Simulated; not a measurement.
**In: a trial structure relaxed**

Where does this trial cell of In go when cell and atoms are let free, and does the end survive a random kick?

Method: DFT PBE, scalar-relativistic, plane waves, PAW.

## Step 1: The starting structure

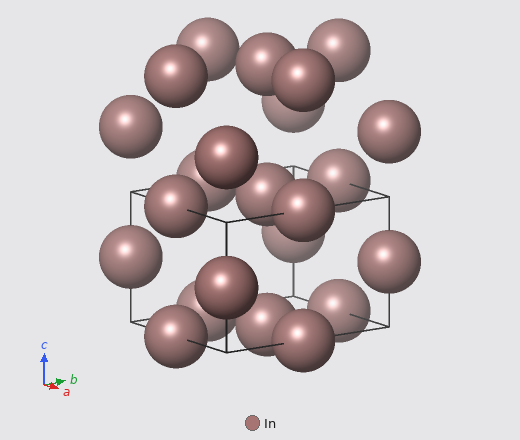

Start, viewed slightly off an axis; indium brown. 1×1×2 cells are drawn. Atoms on the faces are drawn again on the opposite ones.

As a file:

```
In
1.0
     6.36239    0.00000    0.00000
    -3.18119    5.50999    0.00000
     0.00000    0.00000    3.19613
In
4
Direct
  0.47237 0.00000 0.00000
  0.00000 0.47237 0.00000
  0.52763 0.52763 0.00000
  0.00000 0.00000 0.50000
```

The start is the relaxed end of an invented cell (made as: 6-connected net of one element (P-62m, No. 189)), taken up again for a closer look.

## Step 2: The guess as it stands, on a coarse mesh

The input, input.yaml:

```yaml
crystal:
  lattice:
    - [6.3623889, 0.0, 0.0]
    - [-3.1811944, 5.5099904, 0.0]
    - [0.0, 0.0, 3.1961261]
  atoms:
    - { symbol: In, position: [0.472366, 0.0, 0.0] }
    - { symbol: In, position: [0.0, 0.472366, 0.0] }
    - { symbol: In, position: [0.527634, 0.527634, 0.0] }
    - { symbol: In, position: [0.0, 0.0, 0.5] }
basis:
  ecutwfc: 420
kpoints:
  mp_grid: { grid: [3, 3, 6] }
hamiltonian:
  xc: pbe
scf:
  occupations: { method: gaussian, width: 0.1 }
  lower_state_search: "off"
output:
  forces: true
  stress: true
  eigenvalues: true
```

The run is started by

```sh
> dft run input.yaml --threads 1 --pin off --max-ram 3072MiB --backend cpu --events-out ev --progress --plain --runs-dir out
```

The log of the run (excerpt; [...] marks lines left out):

```text
[...]
SCF converged after 7 iterations
Free energy (F): -22391.272783 eV
[...]
E sigma→0 (E₀):  -22391.265923 eV
Entropy (-TS):   -0.013720 eV (-3.430 meV/atom)
Fermi energy:    9.223993 eV
[...]
--- Forces (eV/Å), atoms counted from 1 ---
  atom   1  In    -0.00105685     0.00000000     0.00000000
  atom   2  In     0.00052843    -0.00091526    -0.00000000
  atom   3  In     0.00052843     0.00091526     0.00000000
  atom   4  In    -0.00000000     0.00000000    -0.00000000
[...]
--- Stress (GPa, compression-positive) ---
        0.561275      -0.000000       0.000000
        0.000000       0.561275       0.000000
        0.000000       0.000000      -0.995829
  P = ⅓ Tr σ = 0.0422 GPa (0.422 kbar)
--- Band table (eV; the first three rows and the last of 12) ---
[...]
```

Wall time 4 s (1 thread of Intel Xeon Platinum 8259CL at 2.50GHz (Skylake/Cascade Lake), shared host); peak memory 0.38 GiB.

Read-out: pressure 0.0 GPa, largest force 0.00 eV/Å, gap on this mesh none (metal). The relaxation goes to the converged mesh at once.

## Step 3: Final relaxation

Edit input.yaml of step 2 so:

```diff
@@ -13,3 +13,3 @@
 kpoints:
-  mp_grid: { grid: [3, 3, 6] }
+  mp_grid: { grid: [12, 12, 14] }
 hamiltonian:
@@ -18,3 +18,2 @@
   occupations: { method: gaussian, width: 0.1 }
-  lower_state_search: "off"
 output:
@@ -23 +22,6 @@
   eigenvalues: true
+relax:
+  adjacent_minimum: "off"
+  f_tol: 0.01
+  max_steps: 80
+  cell: { stress_tol: 0.05 }
```

The run is started by

```sh
> dft run input.yaml --threads 1 --pin off --max-ram 3072MiB --backend cpu --events-out ev --progress --plain --runs-dir out
```

The log of the run:

```text
Warning: RAYON_NUM_THREADS=1 ignored (pool sized by the plan → 1); use --threads N
Engine: dft, x86_64-unknown-linux-gnu
Pseudopotentials: kind: paw
Pseudopotential: In, paw, valence charge 13, recommended cutoff 420 eV (normal), In.paw
Functional definition: PBE
  parameter kappa = 0.804
  parameter beta = 0.06672455060314922
  exchange = pbe_x(kappa = kappa, mu = beta*pi^2/3)
  correlation = pbe_c(beta = beta)
Crystal: 4 atoms, lattice volume = 112.046 Å³
Basis set: ecut = 420 eV, 2195 PW (Γ), exchange–correlation on 90×90×48 points (8 copies of the dense FFT grid, shifted against one another)
Bands: 32, of which v1, the nominal top of the filled ones, is band 26 counted from 1 (25 counted from 0)
Symmetry: 12 space group operations
Space group: P-62m (ITA 189), of the structure as read, at distance tolerance 4.8e-5 Å
k-points: 152 of 2016 (time reversal used)
Non-local potential: In, projectors of the file, l = 0: 2, l = 1: 2, l = 2: 2, l = 3: 2
PAW form: soft (Blöchl's): semilocal exchange-correlation on the pseudo side does not see the compensation charge
PAW one-centre angular grid: In, 590 points (default); XC on 64 Gauss nodes
Initial density: superposition of atomic densities (neutral atoms: chi_scale 0, normalization atom), corrected by the library's trained network
Initial wavefunctions: pseudopotential atomic-orbital guess
Functional: x = pbe(κ = 0.804, μ = 0.2195149727645171), c = pbe(β = 0.06672455060314922)
SCF iter   1: F=—  HF=-22391.287055 eV  |F-HF|=—  |Δ(HF+E_count)|=         —  Δρ=1.33e-3  dr2=3.68e-3  ethr=1.77e-3  ⟨swp⟩=6.7  Hψ=20399  notcnv=0  defer=10
preconditioner: auto → Kerker (q_TF=auto, 2.401 Å⁻¹)  [metal: Δε(μ)=0.014 eV  Ē_g=14.927 eV  σ=0.100 eV  W_gap=0.08  n_scr=32 (ndim 8)  ℏωp=25.3 eV  f_vac=0.000  D(μ)=1.84/eV (n_scr^D=6)]
SCF iter   2: F=—  HF=-22391.282624 eV  |F-HF|=—  |Δ(HF+E_count)|=   4.43e-3  Δρ=7.21e-4  dr2=1.66e-3  ethr=7.08e-6  ⟨swp⟩=2.0  Hψ=9540  notcnv=0  defer=10
SCF iter   3: F=—  HF=-22391.282384 eV  |F-HF|=—  |Δ(HF+E_count)|=   2.39e-4  Δρ=4.49e-4  dr2=3.82e-4  ethr=3.18e-6  ⟨swp⟩=3.0  Hψ=8783  notcnv=0  defer=10
SCF iter   4: F=—  HF=-22391.282312 eV  |F-HF|=—  |Δ(HF+E_count)|=   7.25e-5  Δρ=2.38e-4  dr2=4.72e-5  ethr=7.35e-7  ⟨swp⟩=2.0  Hψ=5369  notcnv=0  defer=10
SCF iter   5: F=—  HF=-22391.282289 eV  |F-HF|=—  |Δ(HF+E_count)|=   2.23e-5  Δρ=2.59e-5  dr2=1.06e-6  ethr=9.07e-8  ⟨swp⟩=2.0  Hψ=8649  notcnv=0  defer=10
SCF iter   6: F=—  HF=-22391.282290 eV  |F-HF|=—  |Δ(HF+E_count)|=   4.04e-7  Δρ=1.97e-5  dr2=3.52e-7  ethr=2.04e-9  ⟨swp⟩=2.2  Hψ=6257  notcnv=0  defer=10
SCF iter   7: F=-22391.282290 eV  HF=-22391.282290 eV  |F-HF|=8.61e-9  |Δ(HF+E_count)|=   9.97e-8  Δρ=3.88e-6  dr2=1.55e-8  ethr=1.92e-10  ⟨swp⟩=6.5  Hψ=21748  notcnv=0
SCF 1 converged in 7 iterations: F = -22391.282290 eV  dr2 = 1.55e-8
relax step   1: F+E_penalty+E_count = -22391.28228971 eV  Δ(F+E_penalty+E_count) = +0.000e0 eV  max|allowed force component| = 1.388e-3 eV/Å  Δτ_max = 0.0000 Å  P = +0.012 GPa  Ω = 112.046 Å³  (7 SCF iters, dr2 threshold 1.00e-7 eV, accepted)
Crystal: 4 atoms, lattice volume = 112.073 Å³
Initial density: handed on by an earlier stage of this run
Initial wavefunctions: those handed on with the density
iter 1 solved again at ethr=4.98e-9 eV; its pass at ethr=3.10e-3 eV (dr2=2.59e-6 eV) is discarded
SCF iter   1: F=—  HF=-22391.282337 eV  |F-HF|=—  |Δ(HF+E_count)|=         —  Δρ=4.24e-5  dr2=2.99e-6  ethr=4.98e-9  ⟨swp⟩=3.2  Hψ=27915  notcnv=0
preconditioner: auto → Kerker (q_TF=auto, 2.401 Å⁻¹)  [metal: Δε(μ)=0.002 eV  Ē_g=14.928 eV  σ=0.100 eV  W_gap=0.01  n_scr=32 (ndim 8)  ℏωp=25.3 eV  f_vac=0.000  D(μ)=1.83/eV (n_scr^D=6)]
SCF iter   2: F=—  HF=-22391.282337 eV  |F-HF|=—  |Δ(HF+E_count)|=   1.56e-7  Δρ=2.85e-5  dr2=1.49e-6  ethr=4.98e-9  ⟨swp⟩=1.0  Hψ=4864  notcnv=0
SCF iter   3: F=—  HF=-22391.282337 eV  |F-HF|=—  |Δ(HF+E_count)|=   3.38e-7  Δρ=3.18e-6  dr2=1.52e-8  ethr=2.87e-9  ⟨swp⟩=2.0  Hψ=5753  notcnv=0
SCF iter   4: F=-22391.282337 eV  HF=-22391.282337 eV  |F-HF|=1.53e-10  |Δ(HF+E_count)|=   2.08e-9  Δρ=1.40e-6  dr2=3.22e-9  ethr=1.74e-11  ⟨swp⟩=5.0  Hψ=17102  notcnv=0
SCF 2 converged in 4 iterations: F = -22391.282337 eV  dr2 = 3.22e-9
relax step   2: F+E_penalty+E_count = -22391.28233706 eV  Δ(F+E_penalty+E_count) = -4.735e-5 eV  max|allowed force component| = 1.732e-3 eV/Å  Δτ_max = 0.0007 Å  P = +0.002 GPa  Ω = 112.073 Å³  energy of the carried Pulay correction = -6.945e-6 eV  (4 SCF iters, dr2 threshold 9.03e-9 eV, accepted)
Initial wavefunctions: pseudopotential atomic-orbital guess (no wavefunctions were taken with the density)
iter 1 solved again at ethr=3.81e-7 eV; its pass at ethr=3.10e-3 eV (dr2=1.98e-4 eV) is discarded
SCF iter   1: F=—  HF=-22391.282340 eV  |F-HF|=—  |Δ(HF+E_count)|=         —  Δρ=2.89e-6  dr2=5.43e-9  ethr=3.81e-7  ⟨swp⟩=2.5  Hψ=30724  notcnv=0
eigensolver tolerance schedule: the retry pair's looser diagonalisation over-reported the residual by 36496.32 of it (diagonalisation noise at an unbounded share of the residual, at the tolerance the schedule requests for it); recorded, not acted on — ethr = c·dr2/N_el stays at c = 1.0e-1
SCF iter   2: F=—  HF=-22391.282344 eV  |F-HF|=—  |Δ(HF+E_count)|=   3.48e-6  Δρ=1.69e-6  dr2=2.74e-9  ethr=1.04e-11  ⟨swp⟩=3.3  Hψ=12935  notcnv=0
SCF iter   3: F=—  HF=-22391.282344 eV  |F-HF|=—  |Δ(HF+E_count)|=  1.46e-10  Δρ=1.07e-6  dr2=1.50e-9  ethr=5.27e-12  ⟨swp⟩=1.0  Hψ=4864  notcnv=0
SCF iter   4: F=—  HF=-22391.282344 eV  |F-HF|=—  |Δ(HF+E_count)|=  3.02e-10  Δρ=7.10e-7  dr2=3.30e-10  ethr=2.88e-12  ⟨swp⟩=2.0  Hψ=8843  notcnv=0
SCF iter   5: F=-22391.282344 eV  HF=-22391.282344 eV  |F-HF|=1.82e-11  |Δ(HF+E_count)|=  1.35e-10  Δρ=2.02e-7  dr2=2.41e-11  ethr=1.00e-12  ⟨swp⟩=3.3  Hψ=19423  notcnv=0
SCF 3 converged in 5 iterations: F = -22391.282344 eV  dr2 = 2.41e-11
relax step   3: F+E_penalty+E_count = -22391.28234389 eV  Δ(F+E_penalty+E_count) = -6.831e-6 eV  max|allowed force component| = 1.732e-3 eV/Å  Δτ_max = 0.0000 Å  P = +0.002 GPa  Ω = 112.073 Å³  stress off target by 3.90e-2 GPa  SCF on the basis re-selected at this cell (its energy is not comparable with the rows above)  (5 SCF iters)
basis re-selected at this cell: Δ(F+E_penalty+E_count) = -6.831e-6 eV, ΔP = -0.000 GPa vs the last step (what re-selecting the basis moved, of the pressure what is left beyond the Pulay correction that the steps carried, after the strain that the cell walked since its last selection, with what the two solves' SCF thresholds leave and, on support functions, any second-order correction that the steps lacked; it is no measure of the basis error at this ecutwfc). This SCF's stress stands 3.90e-2 GPa from its target on what of the cell is left free (relax.cell.stress_tol is 5.00e-2 GPa) and its largest allowed force component is 1.73e-3 eV/Å (relax.f_tol is 1.00e-2 eV/Å): within both
SCF converged after 5 iterations
Free energy (F): -22391.282344 eV
Harris-Foulkes:  -22391.282344 eV  (|F-HF|=1.82e-11)
Internal energy: -22391.273199 eV  (E = F + TS)
E sigma→0 (E₀):  -22391.277772 eV
Entropy (-TS):   -0.009144 eV (-2.286 meV/atom)
Fermi energy:    9.264244 eV
--- Per-component energies (eV) ---
  E_band       = -141.077844
  E_kinetic    = 963.625774
  E_local      = -4507.881521  (includes V_loc(G=0)·N_el)
  E_nonlocal   = 1464.034761
  E_hartree    = 1766.698363
  E_xc         = -863.007534
  E_vxc        = -398.579867  (∫ρ·V_xc dr)
  E_paw        = -16608.418604  (= ΣΔE_a)
  E_vpaw       = -1195.674111  (= ΣTr[D̂ρ^β])
  E_aug_tail   = 0.000103  (compensation charges beyond the density's cutoff)
  E_ewald      = -4606.324541
  E_smearing   = -0.009144  (= −TS)
  E_closure    = -0.000000  (closes the sum)
  Σ components = -22391.282344   (vs F -22391.282344, Δ=0.00e0)
--- Forces (eV/Å), atoms counted from 1 ---
  atom   1  In     0.00173162    -0.00000000     0.00000000
  atom   2  In    -0.00086581     0.00149963     0.00000000
  atom   3  In    -0.00086581    -0.00149963     0.00000000
  atom   4  In    -0.00000000    -0.00000000     0.00000000
  max |Σ_I F_I| component: 2.20e-17 eV/Å
--- Stress (GPa, compression-positive) ---
        0.023158      -0.000000       0.000000
       -0.000000       0.023158       0.000000
        0.000000       0.000000      -0.039024
  P = ⅓ Tr σ = 0.0024 GPa (0.024 kbar)
--- Band table (eV; the first three rows and the last of 152) ---
  k-point 0: bands = ["-5.5856", "-5.4843", "-5.4843", "-5.4237", "-5.3533", "-5.3034", "-5.3034", "-5.2499", "-5.2499", "-5.2056", "-5.2056", "-5.1976", "-5.0623", "-5.0422", "-5.0422", "-5.0052", "-5.0052", "-4.9996", "-4.9996", "-4.9457", "0.1860", "5.0385", "5.0429", "5.0429", "6.2587", "6.3720", "6.3720", "15.0201", "15.0201", "15.0294", "15.1747", "17.9315"]
  k-point 1: bands = ["-5.5712", "-5.4753", "-5.4753", "-5.4107", "-5.3392", "-5.2895", "-5.2895", "-5.2476", "-5.2476", "-5.2126", "-5.2126", "-5.2089", "-5.0696", "-5.0512", "-5.0512", "-5.0095", "-5.0095", "-5.0055", "-5.0055", "-4.9451", "0.2655", "5.1044", "5.1149", "5.1149", "6.3386", "6.4630", "6.4630", "14.0213", "15.0724", "15.0724", "15.2627", "17.9168"]
  k-point 2: bands = ["-5.5348", "-5.4542", "-5.4542", "-5.3770", "-5.2934", "-5.2534", "-5.2534", "-5.2409", "-5.2409", "-5.2404", "-5.2259", "-5.2259", "-5.0898", "-5.0770", "-5.0770", "-5.0343", "-5.0343", "-5.0071", "-5.0071", "-4.9437", "0.5053", "5.3021", "5.3326", "5.3326", "6.5728", "6.7336", "6.7336", "12.2979", "15.1696", "15.1696", "15.5077", "16.6514"]
  k-point 151: bands = ["-5.3812", "-5.3812", "-5.3708", "-5.3708", "-5.3470", "-5.3316", "-5.2707", "-5.2707", "-5.2489", "-5.2489", "-5.1850", "-5.1154", "-5.0790", "-5.0790", "-5.0680", "-5.0680", "-4.9900", "-4.9900", "-4.9400", "-4.9209", "5.1592", "5.1592", "5.9036", "6.0245", "7.1050", "7.1050", "9.9405", "10.4290", "11.2984", "11.2984", "13.0932", "13.0932"]
--- Relaxed structure (2 steps of the walk, 2 accepted, 1 SCFs on fresh bases) ---
  F+E_penalty+E_count = -22391.28234389 eV   max|allowed force component| = 1.732e-3 eV/Å   (the final SCF, on the basis selected at the relaxed cell)
  cell:  # Å, volume = 112.0733 Å³
    - [6.365573693849276, -2.8881963792311947e-8, -1.3533590629452703e-28]
    - [-3.1827868219121243, 5.512748542976402, 2.5832080974481412e-20]
    - [7.660974000679295e-34, 1.4984161838564203e-20, 3.193716432126887]
  atoms:
    - { symbol: In, position: [0.4724759835505452, -2.812414082680294e-23, 1.8381161995751026e-29] }
    - { symbol: In, position: [2.7755575615628914e-17, 0.4724759835505452, -3.508436765731228e-21] }
    - { symbol: In, position: [0.5275240164494549, 0.5275240164494548, 3.508436747350096e-21] }
    - { symbol: In, position: [-1.343965777582441e-20, -9.838512384842158e-21, 0.5] }
```

Run time: 2.3 min. Hardware: 1 thread of Intel Xeon Platinum 8259CL at 2.50GHz (Skylake/Cascade Lake), shared host; peak memory 0.7 GiB.

Step by step:

```csv
step,E - E(step 1) (eV/cell),largest force component (eV/Å),pressure (GPa),volume (Å³)
1,0.0000,0.0014,0.01,112.05
2,0.0000,0.0017,0.00,112.07
3,-0.0001,0.0017,0.00,112.07
```

Step 1 is the start. Step 3 repeats the geometry before it on a plane-wave basis chosen anew for that cell, so its energy need not be comparable with the rows above.

|  | before | after | change |
| --- | --- | --- | --- |
| a (Å) | 6.362 | 6.366 | +0.1 % |
| b (Å) | 6.362 | 6.366 | +0.1 % |
| c (Å) | 3.196 | 3.194 | -0.1 % |
| volume (Å³/atom) | 28.01 | 28.02 | 0.0 % |
| shortest distance (Å) | 3.196 | 3.194 | -0.1 % |
| space group (0.01 Å) | P-62m | P-62m | same |

The run keeps the 12 symmetry operations of the start, so it could not have lowered the symmetry.

## Step 4: Variant: dr2_threshold 1.0e-11

The input, input.yaml:

```yaml
crystal:
  lattice:
    - [6.3655736938, -2.89e-08, 0.0]
    - [-3.1827868219, 5.512748543, 0.0]
    - [0.0, 0.0, 3.1937164321]
  atoms:
    - { symbol: In, position: [0.4724759836, 0.0, 0.0] }
    - { symbol: In, position: [0.0, 0.4724759836, 0.0] }
    - { symbol: In, position: [0.5275240164, 0.5275240164, 0.0] }
    - { symbol: In, position: [0.0, 0.0, 0.5] }
basis:
  ecutwfc: 420
kpoints:
  mp_grid: { grid: [12, 12, 14] }
hamiltonian:
  xc: pbe
scf:
  occupations: { method: gaussian, width: 0.1 }
  convergence: { dr2_threshold: 1.0e-11 }
output:
  forces: true
  eigenvalues: true
  stress: true
```

The run is started by

```sh
> dft run input.yaml --threads 1 --pin off --max-ram 3072MiB --backend cpu --events-out ev --progress --plain --runs-dir out
```

The log of the run (excerpt; [...] marks lines left out):

```text
Warning: RAYON_NUM_THREADS=1 ignored (pool sized by the plan → 1); use --threads N
[...]
[... 3 set-up lines as earlier in the session ...]
[...]
Crystal: 4 atoms, lattice volume = 112.073 Å³
Basis set: ecut = 420 eV, 2195 PW (Γ), exchange–correlation on 90×90×48 points (8 copies of the dense FFT grid, shifted against one another)
[...]
--- Forces (eV/Å), atoms counted from 1 ---
  atom   1  In     0.00173158    -0.00000000     0.00000000
  atom   2  In    -0.00086579     0.00149959     0.00000000
  atom   3  In    -0.00086579    -0.00149959     0.00000000
  atom   4  In    -0.00000000    -0.00000000     0.00000000
[...]
--- Stress (GPa, compression-positive) ---
        0.023160      -0.000000       0.000000
       -0.000000       0.023160       0.000000
        0.000000       0.000000      -0.039022
  P = ⅓ Tr σ = 0.0024 GPa (0.024 kbar)
--- Band table (eV; the first three rows and the last of 152) ---
[...]
```

It took 53 s on 1 thread of Intel Xeon Platinum 8259CL at 2.50GHz (Skylake/Cascade Lake), shared host; peak memory 0.69 GiB.

```tsv
run	ending	energy change	pressure (GPa)	gap (eV)	force (eV/Å)	cycles	time
step 3	converged	0	0.0	0.00	0.00	-	2.3 min
variant	converged	0.0 meV/atom	0.0	0.00	0.00	10	53 s
```

Same state: the changed convergence setting leaves the energy within 0.5 meV/atom.

## Step 5: Reference for the kick test

The input, input.yaml:

```yaml
crystal:
  lattice:
    - [0.0, 0.0, 3.1937164321]
    - [6.3655736938, -2.89e-08, 0.0]
    - [5.0e-08, 11.0254970571, 0.0]
  atoms:
    - { symbol: In, position: [0.0, 0.9724759836, 0.5] }
    - { symbol: In, position: [0.0, 0.4724759836, 1.0] }
    - { symbol: In, position: [1.0, 0.7637620082, 0.2362379918] }
    - { symbol: In, position: [0.0, 0.2637620082, 0.7362379918] }
    - { symbol: In, position: [0.0, 0.2637620082, 0.2637620082] }
    - { symbol: In, position: [0.0, 0.7637620082, 0.7637620082] }
    - { symbol: In, position: [0.5, 0.5, 0.5] }
    - { symbol: In, position: [0.5, 0.0, 0.0] }
basis:
  ecutwfc: 420
kpoints:
  mp_grid: { grid: [6, 4, 2] }
hamiltonian:
  xc: pbe
scf:
  occupations: { method: gaussian, width: 0.2 }
  lower_state_search: "off"
output:
  forces: true
  stress: true
  eigenvalues: true
```

The run is started by

```sh
> dft run input.yaml --threads 1 --pin off --max-ram 3072MiB --backend cpu --events-out ev --progress --plain --runs-dir out
```

The log of the run (excerpt; [...] marks lines left out):

```text
Warning: RAYON_NUM_THREADS=1 ignored (pool sized by the plan → 1); use --threads N
[...]
[... 3 set-up lines as earlier in the session ...]
[...]
Crystal: 8 atoms, lattice volume = 224.147 Å³
Basis set: ecut = 420 eV, 4403 PW (Γ), exchange–correlation on 48×90×150 points (8 copies of the dense FFT grid, shifted against one another)
[...]
  atom   5  In     0.03849188     0.01087004     0.00000000
  atom   6  In     0.03849188     0.01087004     0.00000000
  atom   7  In    -0.01779690     0.00000000    -0.00000000
  atom   8  In    -0.01779690     0.00000000    -0.00000000
[...]
--- Stress (GPa, compression-positive) ---
       -1.506257       0.000000      -0.000000
        0.000000      -1.061223       0.000000
        0.000000       0.000000       2.395779
  P = ⅓ Tr σ = -0.0572 GPa (-0.572 kbar)
--- Band table (eV; the first three rows and the last of 24) ---
[...]
```

It took 21 s on 1 thread of Intel Xeon Platinum 8259CL at 2.50GHz (Skylake/Cascade Lake), shared host; peak memory 0.58 GiB.

The cell holds 8 atoms, 2 times the relaxed one.

(Continued in part 2 of 3.)
